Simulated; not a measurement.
# interstitial Li in Ru: molecular dynamics, part 2 of 2

The plan is to see whether the interstitial stays in its void or moves on. The start is relaxed first. Runs: 220 steps of 1 fs under a Langevin thermostat at 600 K; 300 steps of 1 fs under a Nosé-Hoover thermostat at 840 K. The host cell (hcp) has 12 atoms; the extra atom is the last.

DFT r2SCAN+D3(BJ), plane waves, PAW, scalar-relativistic, no spin polarisation.

## (8) Run 2

300 steps of 1 fs under a Nosé-Hoover thermostat at 840 K, starting from the last frame of an earlier run, with new velocities.

Input file input.yaml:

```yaml
crystal:
  lattice:
    - [5.4, 0.0, 0.0]
    - [-4.05, 7.014806, 0.0]
    - [0.0, 0.0, 4.2768]
  atoms:
    - { symbol: Ru, position: [-0.03889886, -0.01331711, 0.05113109] }
    - { symbol: Ru, position: [0.15382923, 0.23606628, 0.46919079] }
    - { symbol: Ru, position: [-0.01219766, 0.33585577, -0.02672992] }
    - { symbol: Ru, position: [0.16513299, 0.56425753, 0.51454134] }
    - { symbol: Ru, position: [-0.02092551, 0.66998895, -0.01924118] }
    - { symbol: Ru, position: [0.13486619, 0.86728406, 0.45511618] }
    - { symbol: Ru, position: [0.51711266, -0.0070373, 0.03151818] }
    - { symbol: Ru, position: [0.67372805, 0.23457537, 0.48382157] }
    - { symbol: Ru, position: [0.5161642, 0.36409711, 0.01728003] }
    - { symbol: Ru, position: [0.65113733, 0.56247243, 0.51629123] }
    - { symbol: Ru, position: [0.48718064, 0.67173192, -0.00646954] }
    - { symbol: Ru, position: [0.66778893, 0.89567712, 0.52700141] }
    - { symbol: Li, position: [0.3088677, 0.10367202, 0.73977708] }
basis:
  ecutwfc: 500.0
kpoints:
  mp_grid: { grid: [2, 2, 3] }
hamiltonian:
  xc: r2scan
  dispersion: d3bj
scf:
  occupations: { method: fermi_dirac, width: 0.1 }
  lower_state_search: "off"
md:
  timestep: 1
  n_steps: 300
  ensemble: nvt_nose_hoover
  temperature: 840.0
  initial_velocities: maxwell_boltzmann
  seed: 584733
  nose_hoover: { tau: 200.0, chain_length: 1 }
```

Started as:

```bash
$ dft run input.yaml --threads 4 --pin off --max-ram 10240MiB --backend cpu --events-out ev --progress --plain --runs-dir out
```

What it wrote, shortened:

```text
Warning: md: disabling space-group detection — thermal motion breaks the input geometry's symmetry, so no spatial operation reduces the k-mesh or symmetrises the density; time reversal is kept, so that k and −k are solved as one point where they differ and the mesh holds both, and exact [...]
Warning: the engine holds no damping parameters fitted to this dispersion correction and functional, so the run takes those fitted to r2scan beside the three-body term, which d3bj leaves out (hamiltonian.dispersion, under Limitations)
Warning: RAYON_NUM_THREADS=4 ignored (pool sized by the plan → 4); use --threads N
[...]
Pseudopotentials: kind: paw
[...]
md step    24: t =    24.00 fs  T =   660.6 K  F+E_penalty+E_count = -70892.28715789 eV  E_kin = 1.024607 eV  conserved = -70891.26297793 eV  (4 SCF iters, 5 dispersion substeps)
[...]
md step    32: t =    32.00 fs  T =   495.8 K  F+E_penalty+E_count = -70892.02995949 eV  E_kin = 0.769072 eV  conserved = -70891.26250762 eV  (4 SCF iters, 5 dispersion substeps)
md step    33: t =    33.00 fs  T =   465.5 K  F+E_penalty+E_count = -70891.98262474 eV  E_kin = 0.722062 eV  conserved = -70891.26236102 eV  (5 SCF iters, 5 dispersion substeps)
md step    34: t =    34.00 fs  T =   437.5 K  F+E_penalty+E_count = -70891.93887601 eV  E_kin = 0.678625 eV  conserved = -70891.26223157 eV  (4 SCF iters, 5 dispersion substeps)
```

## (9) More of the same log: dynamics from the last frame of the run before

Output, continued, shortened:

```text
md step    35: t =    35.00 fs  T =   413.1 K  F+E_penalty+E_count = -70891.90076377 eV  E_kin = 0.640802 eV  conserved = -70891.26212985 eV  (3 SCF iters, 5 dispersion substeps)
[...]
md step    54: t =    54.00 fs  T =   424.7 K  F+E_penalty+E_count = -70891.91236050 eV  E_kin = 0.658801 eV  conserved = -70891.26250287 eV  (4 SCF iters, 5 dispersion substeps)
[...]
  atom   4  Ru    -2.26013185     1.02400794     0.19577212
  atom   5  Ru    -0.33371112     0.02345609     0.21159687
  atom   6  Ru     1.31180355    -0.28845364    -0.59628277
  atom   7  Ru    -1.47192023    -1.21621016    -0.42685939
  atom   8  Ru     1.83069216     0.33271564    -1.53010255
[...]
--- MD trajectory: 300 steps, t = 0.0 → 300.0 fs ---
  final state: T = 346.3 K   F+E_penalty+E_count = -70891.18238050 eV   E_kin = 0.537110 eV
  conserved energy: peak-to-peak 1.617e-3 eV (1.244e-4 eV/atom) over 300.0 fs
```

Wall time 19 min (4 threads of Intel Xeon Platinum 8488C (Sapphire Rapids), shared host); peak memory 1.2 GiB.

## (10) Frames and traces

The trajectory, every 12 steps (energies from step 0); msd is the mean square displacement from the start, the centre of mass held:

```csv
time (fs),T (K),potential energy change (meV/atom),conserved energy change (meV/atom),msd Li (Å²),msd Ru (Å²)
0.0,840,0.0,0.00,0.000,0.000
12.0,744,11.5,0.04,0.055,0.003
24.0,661,21.4,-0.01,0.026,0.009
36.0,393,53.5,0.06,0.031,0.017
48.0,453,46.7,-0.01,0.024,0.023
60.0,422,50.9,0.06,0.068,0.026
72.0,662,23.0,-0.02,0.039,0.026
84.0,593,32.4,0.05,0.044,0.025
96.0,639,28.2,0.00,0.040,0.025
108.0,498,46.1,0.05,0.063,0.023
120.0,568,39.1,0.02,0.033,0.020
132.0,678,27.7,0.02,0.039,0.016
144.0,714,25.6,0.04,0.060,0.014
156.0,767,21.5,-0.01,0.057,0.013
168.0,581,45.9,0.07,0.063,0.015
180.0,657,38.9,-0.01,0.011,0.017
192.0,521,57.2,0.07,0.049,0.019
204.0,643,45.0,0.00,0.022,0.019
216.0,527,61.2,0.07,0.023,0.018
228.0,710,42.2,0.01,0.014,0.016
240.0,780,37.2,0.06,0.045,0.013
252.0,1013,13.7,0.02,0.003,0.011
264.0,929,28.0,0.05,0.014,0.013
276.0,757,52.5,0.03,0.029,0.018
288.0,532,82.0,0.03,0.035,0.024
300.0,346,106.4,0.09,0.037,0.026
```

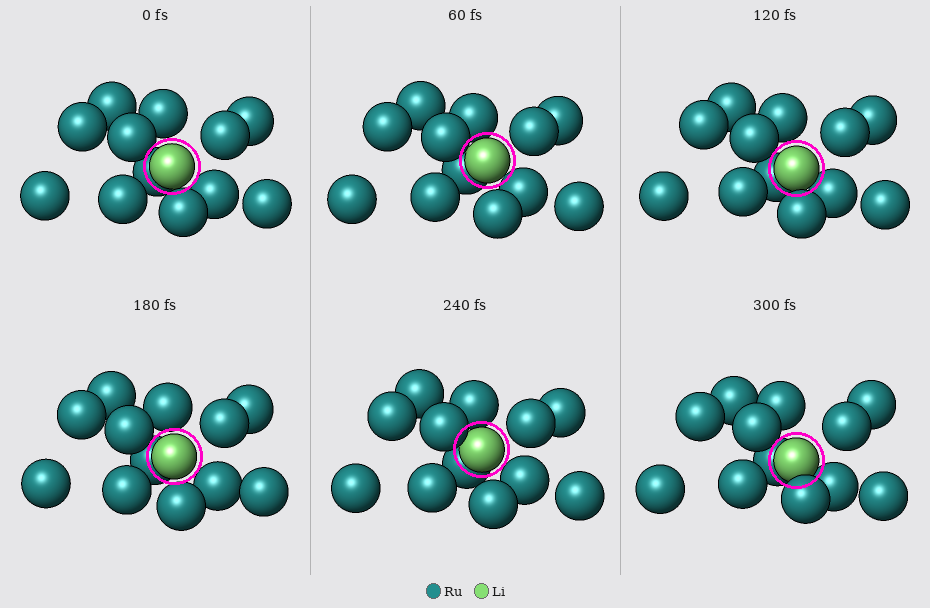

The system at six times, viewed slightly off an axis. Each atom of the cell is drawn once, at one copy chosen for all pictures, so bonds across the cell's faces may be missing. Atoms are followed across the cell's faces.

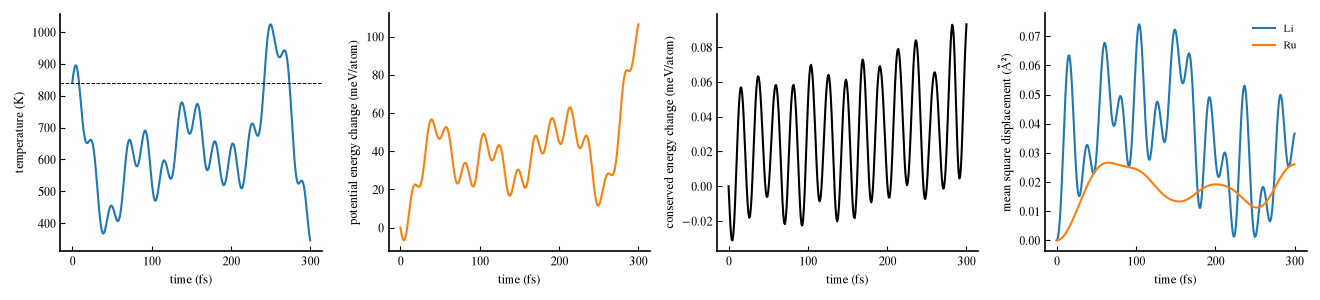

Time series of the run, each on its own scale. The dashed line is the set temperature.

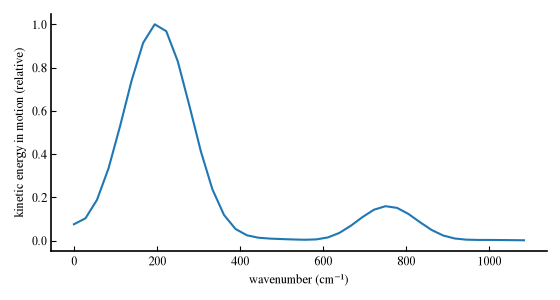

Power spectrum of the mass-weighted velocities; a run of 300 fs resolves no finer than about 220 cm⁻¹.

Maxima of the velocity power spectrum (cm⁻¹, relative height; resolution about 220 cm⁻¹): 190 (100).

## (11) Snapshots as a file

Extended XYZ, with forces in eV/Å:

```xyz
13
Lattice="5.400 0.000 0.000 -4.050 7.015 0.000 0.000 0.000 4.277" Properties=species:S:1:pos:R:3:forces:R:3 pbc="T T T" time_fs=38.0 T=370 dE=0.7321
Ru   -0.172   -0.088    0.113    0.551    0.083    0.358
Ru   -0.291    1.586    2.002    0.905    0.192    0.338
Ru   -1.267    2.341   -0.050   -2.394    0.688   -1.046
Ru   -1.343    3.878    2.106   -0.395    0.988    0.748
Ru   -2.653    4.610   -0.056   -1.139    1.051    0.095
Ru   -2.718    6.209    1.950   -0.302   -2.170    1.122
Ru    2.704   -0.009    0.118    0.272    0.320   -0.375
Ru    2.641    1.748    2.051    1.590   -0.038   -0.589
Ru    1.232    2.547    0.143    0.924   -1.349   -0.579
Ru    1.283    4.030    2.172    0.159   -0.584    0.108
Ru   -0.133    4.645   -0.020    0.771    1.049    0.019
Ru   -0.042    6.246    2.366   -0.727    0.056   -2.576
Li    1.218    0.867    3.053   -0.214   -0.285    2.376
13
Lattice="5.400 0.000 0.000 -4.050 7.015 0.000 0.000 0.000 4.277" Properties=species:S:1:pos:R:3:forces:R:3 pbc="T T T" time_fs=75.0 T=642 dE=0.3336
Ru   -0.212   -0.121    0.071    1.612    0.656    0.005
Ru   -0.275    1.528    2.054    0.159    0.960   -0.837
Ru   -1.364    2.400   -0.084   -0.482   -0.319    0.164
Ru   -1.340    3.897    2.104    0.230    0.133    0.757
Ru   -2.615    4.646   -0.028   -1.504    0.697   -0.125
Ru   -2.680    6.173    2.133   -1.348   -0.911   -1.078
Ru    2.671    0.030    0.104    0.361   -0.310    0.128
Ru    2.685    1.775    2.020    0.953   -1.014    0.045
Ru    1.243    2.466    0.189   -0.076    0.650   -0.901
Ru    1.340    4.036    2.143   -0.423   -0.641    0.587
Ru   -0.079    4.694   -0.018    0.261   -0.025   -0.114
Ru   -0.139    6.213    2.204    0.549    0.381   -0.058
Li    1.272    0.923    3.107   -0.292   -0.256    1.428
13
Lattice="5.400 0.000 0.000 -4.050 7.015 0.000 0.000 0.000 4.277" Properties=species:S:1:pos:R:3:forces:R:3 pbc="T T T" time_fs=112.0 T=567 dE=0.4982
Ru   -0.134   -0.111    0.083   -0.511    0.809    0.337
Ru   -0.176    1.566    2.041   -0.208    0.965   -0.520
Ru   -1.527    2.429   -0.107    1.902   -0.636    0.870
Ru   -1.325    3.943    2.188   -0.802   -0.476   -0.275
Ru   -2.747    4.753   -0.005    0.556   -1.225    0.112
Ru   -2.785    6.078    2.204    0.331    1.868   -2.000
Ru    2.722    0.014    0.101   -0.331   -0.587   -0.787
Ru    2.768    1.655    2.029   -0.995    0.093   -0.010
Ru    1.266    2.504    0.163   -0.169    0.800    0.042
Ru    1.345    3.952    2.179   -0.680   -0.591    0.413
Ru    0.006    4.737   -0.029   -0.935   -0.961   -0.027
Ru   -0.176    6.222    2.034    1.376   -0.123    2.824
Li    1.260    0.883    3.292    0.465    0.064   -0.980
13
Lattice="5.400 0.000 0.000 -4.050 7.015 0.000 0.000 0.000 4.277" Properties=species:S:1:pos:R:3:forces:R:3 pbc="T T T" time_fs=150.0 T=689 dE=0.3858
Ru   -0.079    0.011    0.104   -2.426   -1.284    0.277
Ru   -0.122    1.722    1.961   -0.116   -1.313    1.040
Ru   -1.480    2.387   -0.040    1.051    0.308   -0.693
Ru   -1.409    3.940    2.248   -0.816    0.026   -0.656
Ru   -2.834    4.736    0.012    0.795   -0.482   -0.645
Ru   -2.868    6.138    2.042    1.596    0.730    0.847
Ru    2.744   -0.080    0.036    0.276   -0.579    0.793
Ru    2.797    1.567    2.007   -1.410    0.860    0.345
Ru    1.277    2.585    0.115    0.507   -0.690    1.306
Ru    1.282    3.818    2.264    0.604    1.777   -0.934
Ru   -0.017    4.696   -0.038   -0.546    0.619    0.390
Ru   -0.058    6.219    2.163   -0.124   -0.022    0.223
Li    1.279    0.914    3.353    0.609    0.051   -2.291
13
Lattice="5.400 0.000 0.000 -4.050 7.015 0.000 0.000 0.000 4.277" Properties=species:S:1:pos:R:3:forces:R:3 pbc="T T T" time_fs=188.0 T=541 dE=0.7048
Ru   -0.198    0.060    0.100   -0.656   -1.757    1.052
Ru   -0.147    1.766    1.984    0.596   -1.399    1.741
Ru   -1.311    2.381   -0.050   -1.453    0.617   -1.070
Ru   -1.577    3.938    2.227    1.815    0.289   -0.580
Ru   -2.821    4.659   -0.031   -0.007    0.815    0.271
Ru   -2.771    6.216    1.921    0.201   -0.827    1.660
Ru    2.728   -0.176    0.033    0.683    1.394    0.945
Ru    2.770    1.622    1.948   -0.559   -0.597    1.282
Ru    1.336    2.499    0.149   -0.297    0.548   -0.233
Ru    1.271    3.884    2.260   -0.183    0.647   -0.538
Ru   -0.100    4.684    0.006    0.769   -0.682    0.210
Ru    0.056    6.214    2.330   -1.321    0.290   -2.626
Li    1.283    0.800    3.341    0.413    0.662   -2.114
13
Lattice="5.400 0.000 0.000 -4.050 7.015 0.000 0.000 0.000 4.277" Properties=species:S:1:pos:R:3:forces:R:3 pbc="T T T" time_fs=225.0 T=705 dE=0.5458
Ru   -0.280   -0.042    0.137    2.315    0.195   -0.011
Ru   -0.180    1.675    2.130    0.784    0.284   -1.990
Ru   -1.302    2.430   -0.150   -1.573   -0.678    1.828
Ru   -1.545    3.962    2.140    1.542   -0.518    0.266
Ru   -2.798    4.675   -0.054   -0.125    0.342    0.038
Ru   -2.655    6.154    1.976   -1.754   -0.292    0.307
Ru    2.716   -0.082    0.104    0.473    0.411   -0.199
Ru    2.768    1.669    1.975   -0.224   -0.425    1.238
Ru    1.353    2.410    0.153   -0.879    1.227   -0.748
Ru    1.259    4.032    2.182    0.177   -1.825    0.193
Ru   -0.109    4.629    0.061    0.320    0.942   -1.284
Ru    0.008    6.239    2.231   -0.948   -0.138    0.298
Li    1.275    0.718    3.205   -0.109    0.477    0.064
13
Lattice="5.400 0.000 0.000 -4.050 7.015 0.000 0.000 0.000 4.277" Properties=species:S:1:pos:R:3:forces:R:3 pbc="T T T" time_fs=262.0 T=921 dE=0.3680
Ru   -0.123   -0.141    0.186    0.271    1.696   -1.205
Ru   -0.153    1.614    2.077   -0.884    0.899   -0.770
Ru   -1.473    2.414   -0.073    0.946   -0.095    0.530
Ru   -1.326    3.932    2.081   -1.141   -0.351    0.930
Ru   -2.777    4.727   -0.062    0.681   -1.000    0.254
Ru   -2.721    6.071    2.092   -0.300   -0.092   -1.292
Ru    2.745    0.082    0.147   -0.575   -1.029   -0.664
Ru    2.747    1.673    2.127    0.576    1.151   -1.671
Ru    1.281    2.479    0.085    0.198   -0.556   -0.163
Ru    1.262    3.987    2.124    0.361   -0.653    0.626
Ru   -0.074    4.668   -0.026   -0.290    0.810   -0.464
Ru   -0.157    6.242    2.138    1.039   -0.546    1.725
Li    1.318    0.761    3.059   -0.882   -0.235    2.164
13
Lattice="5.400 0.000 0.000 -4.050 7.015 0.000 0.000 0.000 4.277" Properties=species:S:1:pos:R:3:forces:R:3 pbc="T T T" time_fs=300.0 T=346 dE=1.3834
Ru   -0.032   -0.128    0.176   -1.625    0.620   -1.223
Ru   -0.160    1.624    1.923   -1.079    0.294    0.832
Ru   -1.550    2.385    0.073    1.602    0.382   -2.130
Ru   -1.229    3.861    2.120   -2.260    1.024    0.196
Ru   -2.682    4.677   -0.045   -0.334    0.024    0.212
Ru   -2.819    6.064    2.109    1.312   -0.288   -0.596
Ru    2.764    0.099    0.138   -1.472   -1.216   -0.427
Ru    2.684    1.721    2.181    1.831    0.333   -1.530
Ru    1.221    2.575    0.019    0.363   -1.479    0.492
Ru    1.309    3.850    2.141   -0.168    1.716    0.284
Ru   -0.059    4.797   -0.156    0.225   -1.583    2.446
Ru   -0.209    6.217    2.218    1.828    1.352   -0.895
Li    1.203    0.857    3.031   -0.223   -1.177    2.339
```

On run 2: Against a set 840 K the second half averages 686 K with a spread of 161 K (in equilibrium 13 atoms would scatter by about 198 K, over a far longer run); 46 meV/atom has gone into potential energy, and a thermostat that acts over some 200 fs has not made it up in 300 fs. The conserved energy strays from its start by at most 0.09 meV/atom, 0.1 % of the mean kinetic energy, so a step of 1 fs is short enough over this time. The farthest move is 0.28 Å, against a mean nearest distance of 2.2 Å at the start: no atom has changed site so far. The interstitial Li13 strays up to 0.27 Å from where this run began and ends 0.19 Å from it (the host's drift taken out), so it has kept its site.

## (12) What came out

This closing draws on all 2 parts.

```
                                     quantity                                    value
                      relaxation of the start                  3 moves, 2.260 eV lower
                                run 1: length                        220 steps of 1 fs
      run 1: temperature, first and last step                            554 and 567 K
              run 1: temperature, second half            mean 573 K, from 259 to 856 K
         run 1: potential energy, second half  +52 meV/atom from this run's first step
 run 1: mean square displacement, second half                    Li 0.021, Ru 0.007 Å²
                                run 2: length                        300 steps of 1 fs
      run 2: temperature, first and last step                            840 and 346 K
              run 2: temperature, second half           mean 686 K, from 346 to 1024 K
         run 2: potential energy, second half  +46 meV/atom from this run's first step
run 2: largest change of the conserved energy                            0.09 meV/atom
 run 2: mean square displacement, second half                    Li 0.031, Ru 0.017 Å²
```

Mean temperatures of the second halves: 573 K, 686 K. In the last run: the interstitial Li13 strays up to 0.27 Å from where this run began and ends 0.19 Å from it (the host's drift taken out), so it has kept its site. 300 fs on 13 atoms is far too short and small for converged averages.
